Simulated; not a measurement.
C₃H₇NS: several calculations on one system

## 1. Relaxation

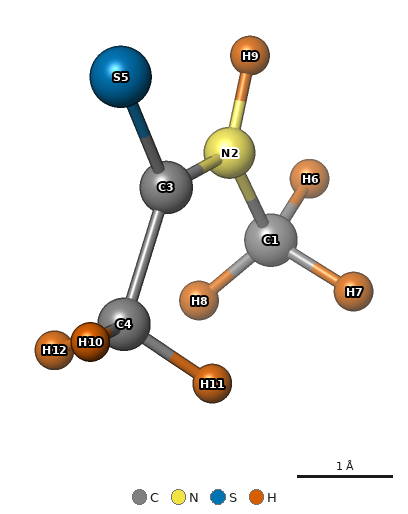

This is the input geometry for a relaxation of C₃H₇NS. The picture is a ball-and-stick view, seen from a free direction.

The run was meant to prepare an end point of a later path (torsion) calculation, from a guessed geometry; whether the relaxed structure still is that end point isn't judged here.

All numbers below come from RKS r2SCAN-D4/6-31G.

Input file:
```yaml
crystal:
  periodic: [false, false, false]
  atoms:
    - { symbol: C, position_ang: [-1.436, -0.329, 0.4416] }
    - { symbol: "N", position_ang: [-0.4808, 0.7448, 0.5136] }
    - { symbol: C, position_ang: [0.7497, 0.6932, -0.0215] }
    - { symbol: C, position_ang: [1.3033, -0.5611, -0.6997] }
    - { symbol: S, position_ang: [1.795, 2.0042, 0.1384] }
    - { symbol: H, position_ang: [-2.307, -0.0078, 1.0987] }
    - { symbol: H, position_ang: [-1.8207, -0.3369, -0.5957] }
    - { symbol: H, position_ang: [-1.0191, -1.2298, 0.7144] }
    - { symbol: H, position_ang: [-0.7285, 1.6503, 0.9821] }
    - { symbol: H, position_ang: [2.179, -0.4355, -1.2029] }
    - { symbol: H, position_ang: [0.4659, -0.8922, -1.401] }
    - { symbol: H, position_ang: [1.3762, -1.3553, 0.066] }
basis:
  gaussian: { orbitals: "6-31G" }
hamiltonian:
  xc: r2scan
  dispersion: d4
relax:
  f_tol: 0.015
  max_steps: 40
```

Run as
```bash
dft run input.yaml --threads 1 --pin off --max-ram 2048MiB --backend cpu --events-out ev --progress --plain --runs-dir out
```

**What does the optimiser find from here?**

After 5 geometry steps the energy has fallen by 12.1 kcal/mol. The largest force component goes from 5.5 to 0.011 eV/Å. The largest moves after the best rigid fit, 0.21 Å, are those of H7 and H12. Largest moves by element: H 0.21 Å, C 0.11 Å, S 0.09 Å, N 0.04 Å. Some distances before and after: C4–H10 1.018 → 1.089 Å, C1–H8 1.029 → 1.096 Å, C1–H6 1.137 → 1.092 Å, C4–H11 1.141 → 1.099 Å. Among the angles between lasting bonds that change: C3–C4–H11 104.2° → 111.2°, N2–C3–C4 122.7° → 116.3°, C3–C4–H10 115.4° → 109.6°. The run took 17 s on 1 thread of AMD EPYC 9R45 96-Core Processor (Zen 5) (shared host), peak memory 0.18 GiB.

Step by step:

```json
{"step": "0", "E − E(0), kcal/mol": "0.00", "largest force component, eV/Å": "5.4713"}
{"step": "1", "E − E(0), kcal/mol": "-10.76", "largest force component, eV/Å": "1.2170"}
{"step": "2", "E − E(0), kcal/mol": "-11.33", "largest force component, eV/Å": "0.6298"}
{"step": "3", "E − E(0), kcal/mol": "-12.01", "largest force component, eV/Å": "0.3505"}
{"step": "4", "E − E(0), kcal/mol": "-12.11", "largest force component, eV/Å": "0.0506"}
{"step": "5", "E − E(0), kcal/mol": "-12.12", "largest force component, eV/Å": "0.0112"}
```

Final geometry:

```xyz
12

C    -1.4312   -0.3163    0.4531
N    -0.4444    0.7620    0.5156
C     0.8028    0.7288   -0.0114
C     1.1966   -0.5436   -0.7101
S     1.8554    2.0748    0.1294
H    -2.3167   -0.0054    1.0109
H    -1.7284   -0.5294   -0.5814
H    -1.0429   -1.2374    0.9033
H    -0.6988    1.6241    0.9832
H     2.2009   -0.4397   -1.1176
H     0.5006   -0.7789   -1.5279
H     1.1830   -1.3941   -0.0130
```

The end point in the same view:

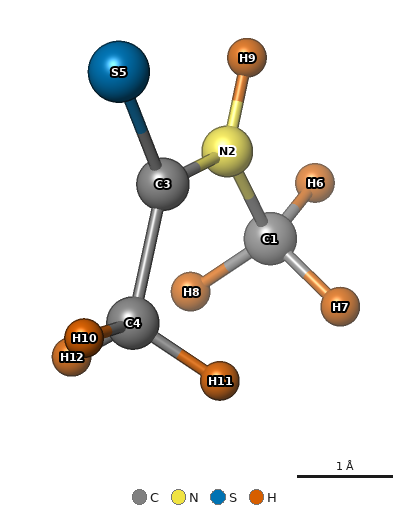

## 2. Relaxation

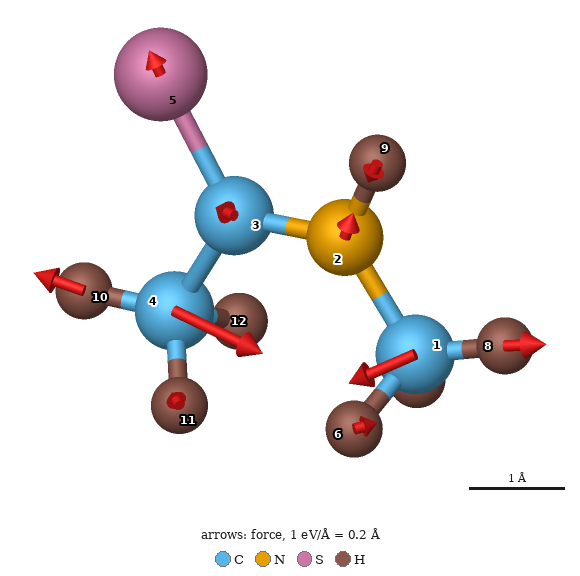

Starting geometry of C3H7NS with the computed forces as red arrows. Style: ball-and-stick. Shown at a tilt.

The run was meant to prepare an end point of a later path (torsion) calculation, from a guessed geometry; whether the relaxed structure still is that end point isn't judged here.

These are results of RKS r2SCAN-D4/6-31G, not measurements. Set-up: no spin polarisation; force threshold 0.015 eV/Å; at most 40 steps.

Is this structure relaxed? If not, where do the atoms go?

It isn't relaxed: the largest force vector, on a C atom, is 5.71 eV/Å. The final displacements have little in common with the starting forces (cosine between the two patterns 0.23). The largest move after the best rigid fit is that of an H atom, 0.27 Å. By element the largest moves are H 0.27 Å, S 0.10 Å, C 0.08 Å, N 0.05 Å. Near-neighbour distances that change, for instance: C–H 1.018 → 1.089 Å, C–H 1.141 → 1.100 Å, H–N 1.049 → 1.014 Å, C–S 1.684 → 1.715 Å. Bond angles that change, for instance: C–C–H 104.2° → 111.1°, N–C–C 122.7° → 116.3°, C–C–H 115.4° → 109.6°. Over 10 accepted moves (11 points after the start) the energy falls by 0.533 eV. The largest force component goes from 5.3 to 0.0066 eV/Å. The line search rejected the trial step at point 10 of the run, counted from 0. The forces were under the threshold at step 6 (counted from 0), but the run went on from there.

## 3. Path

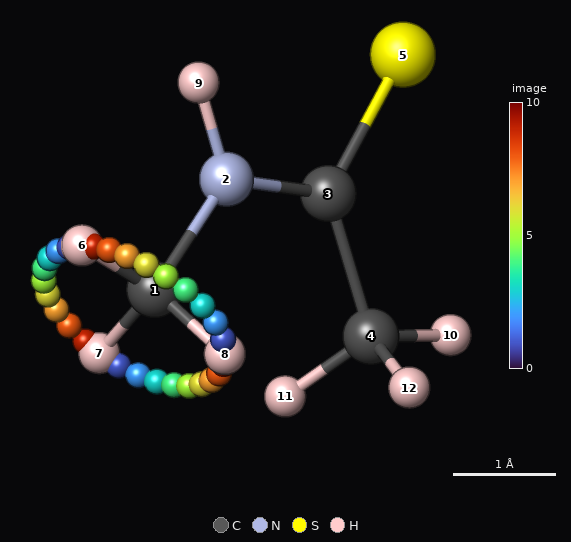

A nudged-elastic-band calculation for C$_{3}$H$_{7}$NS. Images are numbered from 0 (start) to 10 (end). The start is drawn whole; smaller spheres mark the moving atoms (H) in the later images, joined by lines and coloured by the number of the image. Style: ball-and-stick. Shown from a free direction.

These are results of an electronic-structure code, RKS r2SCAN-D4/6-31G, not measurements.

Input file:
```yaml
crystal:
  periodic: [false, false, false]
  atoms:
    - { symbol: C, position_ang: [-1.431391, -0.315812, 0.452966] }
    - { symbol: "N", position_ang: [-0.444135, 0.762119, 0.515668] }
    - { symbol: C, position_ang: [0.803088, 0.728429, -0.011254] }
    - { symbol: C, position_ang: [1.196456, -0.543956, -0.710095] }
    - { symbol: S, position_ang: [1.856213, 2.073984, 0.129707] }
    - { symbol: H, position_ang: [-2.316719, -0.004595, 1.010837] }
    - { symbol: H, position_ang: [-1.728596, -0.528576, -0.581532] }
    - { symbol: H, position_ang: [-1.04339, -1.237122, 0.903089] }
    - { symbol: H, position_ang: [-0.698149, 1.624293, 0.983366] }
    - { symbol: H, position_ang: [2.200795, -0.440438, -1.117592] }
    - { symbol: H, position_ang: [0.500344, -0.778879, -1.527999] }
    - { symbol: H, position_ang: [1.182485, -1.394547, -0.01316] }
basis:
  gaussian: { orbitals: "6-31G" }
hamiltonian:
  xc: r2scan
  dispersion: d4
neb:
  order_check: false
  images: 9
  f_tol: 0.05
  max_iterations: 42
  initial_path: idpp
  final_atoms:
    - { symbol: C, position_ang: [-1.39599483, -0.35440996, 0.52835186] }
    - { symbol: "N", position_ang: [-0.38523583, 0.69734949, 0.64247743] }
    - { symbol: C, position_ang: [0.81612339, 0.71440789, 0.01718725] }
    - { symbol: C, position_ang: [1.12212254, -0.4617724, -0.86902085] }
    - { symbol: S, position_ang: [1.90972062, 2.01599784, 0.24204537] }
    - { symbol: H, position_ang: [-1.74733171, -0.46182508, -0.50529356] }
    - { symbol: H, position_ang: [-1.00566908, -1.32189375, 0.86710086] }
    - { symbol: H, position_ang: [-2.2466656, -0.0843328, 1.15731518] }
    - { symbol: H, position_ang: [-0.58204642, 1.4945206, 1.23669809] }
    - { symbol: H, position_ang: [2.10446614, -0.33207461, -1.32070105] }
    - { symbol: H, position_ang: [0.37206174, -0.56110525, -1.66698392] }
    - { symbol: H, position_ang: [1.11545002, -1.39996198, -0.29517566] }
```

Command:
```bash
dft run input.yaml --threads 1 --pin off --max-ram 2048MiB --backend cpu --events-out ev --progress --plain --runs-dir out
```

Describe the path and its energy.

Answer. The motion is a rotation about the C1–N2 bond by about 120°. No bond forms or breaks between the ends. Bond angles that change up to the highest image, for instance: N2–C1–H6 108.4° → 110.4°. The two ends have the same energy, and the highest point, image 5, lies 0.027 eV above the start. The band converged in 5 iterations. The largest component of the band force went from 1.3 to 0.03 eV/Å. The climbing image converged on the top of the path. Its vibrational analysis gives one imaginary mode (106i cm⁻¹), as a transition state must have. So low a barrier is close to what the force threshold can resolve.

Cost: 2 min on 1 thread of AMD EPYC 9R45 96-Core Processor (Zen 5) (shared host), peak memory 0.17 GiB.
